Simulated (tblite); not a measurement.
**Frequency calculation, with input and output: CH11PS2Si3**

The run: frequency calculation of CH11PS2Si3. Method and program: GFN2-xTB harmonic vibrations, gas phase (tblite 0.8.0).

It belongs to a series of runs on one base structure; here: H on Si replaced by SSiH3.

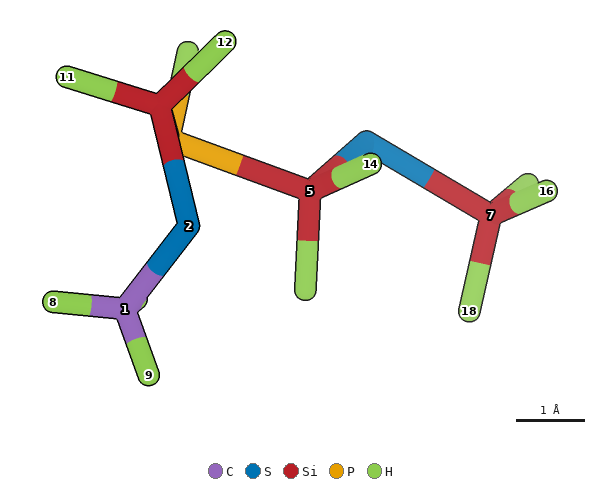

Fig. 1: The structure as given in the input (stick view, seen at a tilt; atoms are numbered from 1 in the order of the input). Bond lengths as drawn: C–H 1.08 to 1.09 Å, C–S 1.82 Å, H–P 1.38 Å, H–Si 1.45 to 1.46 Å, P–Si 2.23 Å and S–Si 2.14 to 2.15 Å.

### The input
```
{"job": {"kind": "ir", "xc": "GFN2-xTB", "basis": "xTB"}, "charge": 0, "multiplicity": 1}
C     -3.085372     0.302348     0.727744
S     -2.479428     1.303472    -0.665635
Si    -1.814740    -0.238429    -1.998683
P     -0.718727    -1.766596    -0.798181
Si     0.842533    -0.466063     0.116236
S      2.649529    -1.618344     0.105202
Si     3.963057    -0.440368     1.327276
H     -4.044751    -0.133884     0.467901
H     -3.197497     0.970505     1.574818
H     -2.360976    -0.476640     0.956406
H     -2.969621    -0.902948    -2.600518
H     -1.049894     0.507660    -2.988694
H      0.037186    -2.220552    -1.855540
H      1.126375     0.804723    -0.550076
H      0.444597    -0.211779     1.500226
H      4.142627     0.850143     0.676191
H      5.172055    -1.241059     1.362568
H      3.334286    -0.280630     2.631104
```

The first line tells a small driver script what to run in tblite; the rest is the geometry in Å.

Hardware: 1 CPU thread, shared host.

Run as:
```bash
OMP_NUM_THREADS=1 python <driver script> task.json out
```

### The program's output
```
mode    cm-1     km/mol
  1      18.9      4.71
  2      26.2      2.42
  3      33.8      2.15
  4      62.0      5.87
  5      77.1      0.36
  6      82.4      1.04
  7      90.3      1.40
  8     116.3      0.41
  9     132.1      1.52
 10     152.8      2.78
 11     216.7      3.21
 12     414.7     16.27
 13     425.0     63.77
 14     452.9     40.90
 15     476.3     32.39
 16     501.2    108.70
 17     517.2    142.47
 18     529.2     39.42
 19     535.0     30.68
 20     564.5     49.04
 21     567.9    133.71
 22     574.5     27.95
 23     628.2    168.93
 24     664.4    176.10
 25     676.5    641.35
 26     725.5     16.97
 27     734.8     74.04
 28     745.7    150.78
 29     759.2    483.01
 30     765.2     73.38
 31     769.7     35.03
 32     790.6    459.04
 33     947.7      0.27
 34     958.9      0.24
 35    1320.7      0.80
 36    1441.3      1.70
 37    1454.2      4.68
 38    2239.6    132.49
 39    2255.8     80.92
 40    2258.4    170.52
 41    2305.3    141.00
 42    2315.6    354.26
 43    2325.1    129.58
 44    2376.9     66.53
 45    2379.8    219.54
 46    2997.2     18.68
 47    3036.4      5.21
 48    3059.7      0.73
```

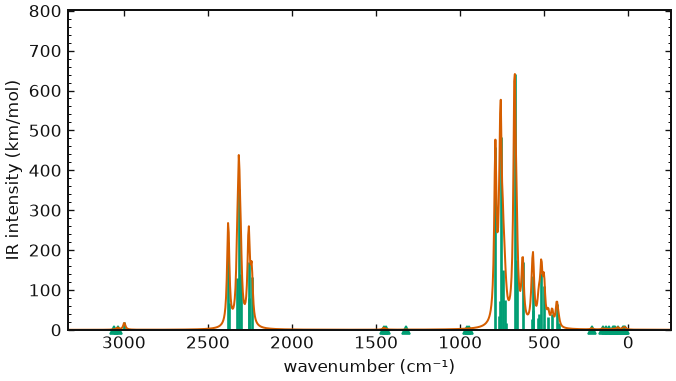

Fig. 2: Harmonic infrared spectrum, unscaled: sticks (degenerate modes added up, dark ones marked on the axis) with a Lorentzian envelope of 16 cm⁻¹ full width, scaled to the tallest stick. 48 modes from 19 to 3060 cm⁻¹, none imaginary. The strongest line is at 676 cm⁻¹ (641 km/mol).

### Summary

```json
{"quantity": "outcome", "value": "converged"}
{"quantity": "total energy", "value": "−599.5789 eV"}
{"quantity": "zero-point energy", "value": "67.9040 kcal/mol"}
{"quantity": "wall time", "value": "1.8 s"}
{"quantity": "peak memory", "value": "0.18 GiB"}
```

Hardware used: one thread of Intel Xeon Platinum 8375C. The machine was shared with other jobs.
